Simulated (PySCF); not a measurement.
**C2H10BOP: NMR shielding calculation**

C2H10BOP, computed with GIAO WP04/pcSseg-1 NMR shielding, non-relativistic, gas phase (PySCF 2.14.0).

The geometry comes from this level: PBE0-D3(BJ)/def2-SVP. Figures and captions count atoms from 1; the log counts them from 0 in places.

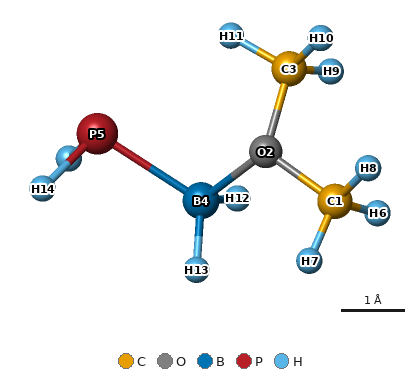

The structure (ball-and-stick view, seen at a tilt; atoms are numbered from 1 in the order of the input). Bond lengths as drawn: B–H 1.22 Å, B–O 1.65 Å, B–P 1.97 Å, C–H 1.09 to 1.10 Å, C–O 1.42 to 1.43 Å and H–P 1.42 to 1.43 Å.

### Summary

| quantity | value |
| --- | --- |
| outcome | converged |
| total energy | −531.696241 hartree |
| HOMO | −7.16 eV |
| LUMO | −0.91 eV |
| dipole moment | 5.21 D |
| isotropic shielding, C | 103.6 to 108.6 ppm |
| isotropic shielding, O | 299.0 ppm |
| isotropic shielding, B | 86.6 ppm |
| isotropic shielding, P | 489.2 ppm |
| isotropic shielding, H | 26.5 to 30.3 ppm |
| hardware | 1 CPU thread, shared host |
| wall time | 11 s |
| peak memory | 0.78 GiB |

### The input
```
{"job": {"kind": "nmr", "xc": "WP04", "basis": "pcSseg-1", "pop": false}, "charge": 0, "multiplicity": 1}
C     -1.624458    -0.789856    -0.196706
O     -0.501390     0.044021    -0.455416
C     -0.795966     1.434947    -0.347002
B      0.882870    -0.450961     0.295989
P      2.348891     0.499613    -0.606557
H     -1.933092    -0.696217     0.857077
H     -1.313199    -1.819325    -0.400441
H     -2.445898    -0.494837    -0.865206
H     -1.089905     1.677419     0.686783
H     -1.604588     1.680124    -1.049925
H      0.120634     1.972926    -0.618206
H      0.734679    -0.081660     1.452834
H      0.844712    -1.655376     0.137624
H      2.962385    -0.578401    -1.310182
H      3.268344     0.476243     0.481171
```

The first line tells a small driver script what to run in PySCF; the rest is the geometry in Å.

Command:
```bash
OMP_NUM_THREADS=1 python <driver script> task.json out
```

### What the program printed
```
coarse grid: 12168 points
cycle   1  E = -531.5547866228  dE =  1.060e-01  |g| = 6.417e-01  |ddm| = 3.197e+00
cycle   2  E = -531.4626365758  dE =  9.215e-02  |g| = 9.455e-01  |ddm| = 1.355e+00
cycle   3  E = -531.6356194679  dE = -1.730e-01  |g| = 1.540e-01  |ddm| = 8.201e-01
cycle   4  E = -531.6399293120  dE = -4.310e-03  |g| = 3.159e-02  |ddm| = 1.338e-01
cycle   5  E = -531.6401809718  dE = -2.517e-04  |g| = 9.620e-03  |ddm| = 4.366e-02
cycle   6  E = -531.6402077739  dE = -2.680e-05  |g| = 2.004e-03  |ddm| = 1.443e-02
cycle   7  E = -531.6402088408  dE = -1.067e-06  |g| = 4.365e-04  |ddm| = 3.247e-03
final grid: 110480 points
cycle   8  E = -531.6962186684  dE = -5.718e-05  |g| = 1.083e-02  |ddm| = 3.058e-02
cycle   9  E = -531.6961902013  dE =  2.847e-05  |g| = 1.695e-02  |ddm| = 1.339e-02
cycle  10  E = -531.6962400290  dE = -4.983e-05  |g| = 1.742e-03  |ddm| = 8.239e-03
cycle  11  E = -531.6962407128  dE = -6.838e-07  |g| = 1.851e-04  |ddm| = 1.529e-03
cycle  12  E = -531.6962407219  dE = -9.085e-09  |g| = 5.113e-05  |ddm| = 3.287e-04
cycle  13  E = -531.6962407227  dE = -8.076e-10  |g| = 1.469e-05  |ddm| = 1.091e-04
```

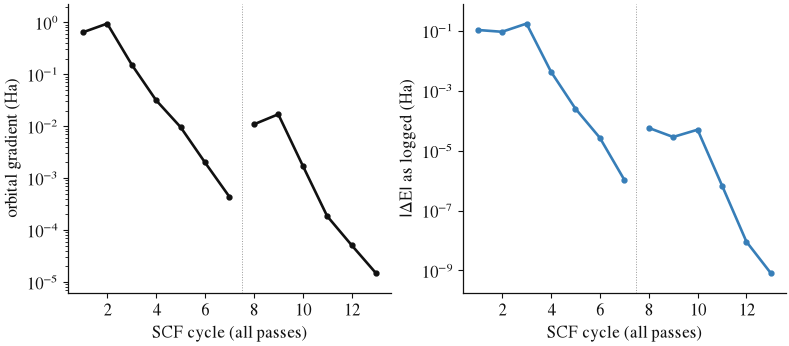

Convergence of the self-consistent field: orbital gradient and size of the energy change against the SCF cycle. The dotted line marks the change from a coarse to the final integration grid. The first 7 cycles use a coarse grid, the final grid takes over at cycle 8, and the field converges after 13 cycles in all.

```
converged SCF energy = -531.6962407227

GIAO shielding tensors (ppm)
atom      isotropic    diamagn.    paramagn.     s11        s22        s33       span
  0 C      103.553     246.743    -143.190     65.487     77.412    167.760    102.273
  1 O      299.036     403.428    -104.393    254.271    316.340    326.496     72.225
  2 C      108.570     247.628    -139.058     75.741     84.337    165.634     89.893
  3 B       86.587     193.272    -106.684     48.837     77.566    133.359     84.522
  4 P      489.222     970.859    -481.636    421.466    518.584    527.616    106.150
  5 H       28.300      30.370      -2.070     25.319     25.854     33.726      8.407
  6 H       27.746      30.266      -2.520     23.912     26.155     33.172      9.260
  7 H       28.414      29.174      -0.760     24.776     25.884     34.582      9.806
  8 H       28.812      30.736      -1.924     26.015     26.317     34.104      8.088
  9 H       28.685      29.400      -0.715     25.277     26.289     34.488      9.211
 10 H       26.465      29.872      -3.407     20.890     28.073     30.432      9.543
 11 H       28.672      33.576      -4.903     23.638     29.541     32.838      9.200
 12 H       28.261      33.429      -5.168     23.560     29.114     32.108      8.548
 13 H       29.995      30.635      -0.640     25.328     28.053     36.604     11.275
 14 H       30.270      30.407      -0.137     25.512     28.379     36.920     11.407
```

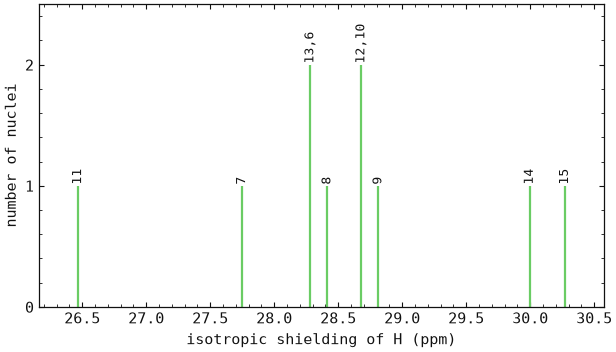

Isotropic shieldings of the hydrogen nuclei in this fixed geometry, labelled by atom number; shielding grows to the right, so chemical shift grows to the left. The least shielded is H11 (26.5 ppm), the most shielded H15 (30.3 ppm).

Hardware used: one thread of Arm Neoverse V2. The machine was shared with other jobs.
